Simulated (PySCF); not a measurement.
CH$_{9}$N$_{3}$Si, SMILES `C[Si](N)(N)N`.

Method: PBE0/def2-SVP; geometry: GFN2-xTB; program: PySCF. No frequency check shows the geometry to be a minimum.

The calculation's input:

```python
import numpy as np
from pyscf import gto, scf, dft
from pyscf.scf import atom_ks, atom_hf
from scipy.linalg import block_diag

def solve(mol, dm0=None, hcore=None):
    mf = (dft.UKS if mol.spin else dft.RKS)(mol, xc='pbe0')
    mf.grids.level = 3
    mf = mf.density_fit(auxbasis='def2-universal-jkfit')
    mf.conv_tol, mf.max_cycle = 1e-8, 80
    if hcore is not None:
        mf.get_hcore = lambda *args: hcore
    mf.kernel(dm0)
    if not mf.converged:
        mf = mf.newton().run(mf.mo_coeff, mf.mo_occ, max_cycle=30)
    assert mf.converged, 'SCF not converged'
    return mf

mol = gto.M(atom='''
C      1.85212     0.00001     0.02088
Si    -0.03819     0.00081     0.00051
N     -0.59823    -0.49358     1.56929
N     -0.56860     1.61216    -0.36938
N     -0.55480    -1.11985    -1.22345
H      2.24018    -1.00768     0.12217
H      2.25542     0.42927    -0.88009
H      2.22833     0.57888     0.86532
H     -1.59031    -0.47155     1.74469
H     -0.21716    -1.34440     1.94999
H     -1.55598     1.76603    -0.49934
H     -0.19057     2.36222     0.18607
H     -0.15379    -1.01886    -2.14161
H     -1.54270    -1.29637    -1.31489
''', basis='def2-svp', charge=0, spin=0, verbose=4)
mf = solve(mol)
mf.analyze()
# spherically averaged free atoms, for the promolecule
atm = atom_ks.get_atm_nrks(mol, xc='pbe0')
pro = block_diag(*[(atm[a[0]][2] * atm[a[0]][3]) @ atm[a[0]][2].T for a in mol._atom])
np.savez('result.npz', e=mf.e_tot, c=mf.mo_coeff, occ=mf.mo_occ, eps=mf.mo_energy, pro=pro, dip=mf.dip_moment(verbose=0), s2=mf.spin_square()[0])
```

Launched as:

```sh
OMP_NUM_THREADS=1 python input.py
```

The run took 14 s on 1 thread of Arm Neoverse V2, with other jobs on the host, peak memory 0.49 GiB.

Partitions, critical points and surface values were worked out afterwards from this run's density.

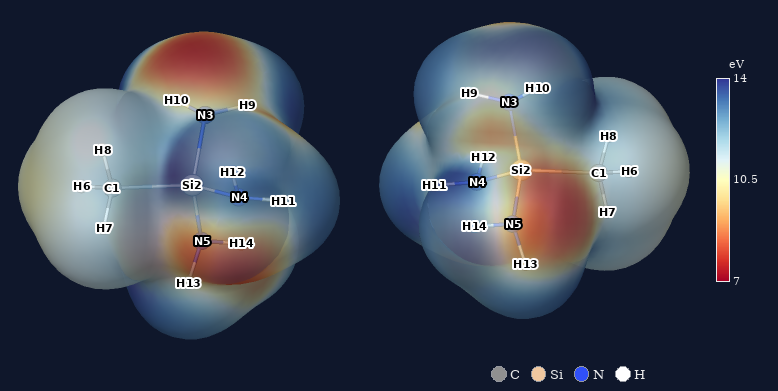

Average local ionisation energy on the surface of electron density 0.001 a.u. (back view left, front view right).

Q: Locate the minima of the map.

A: The lowest value is 7.7 eV, 1.9 Å from N5, and at like points elsewhere. Further minima include 9.1 eV, near H14 (1.77 Å), H13 (1.92 Å) and N5 (1.96 Å), and at like points elsewhere; 10.4 eV, near H6 (1.78 Å), H8 (1.82 Å), C1 (1.96 Å) and H7 (1.99 Å). For comparison, the highest occupied orbital lies at −6.6 eV.

Q: What volume does the surface enclose, and what is the dipole moment?

A: About 126 Å³; the dipole moment is 1.6 D.
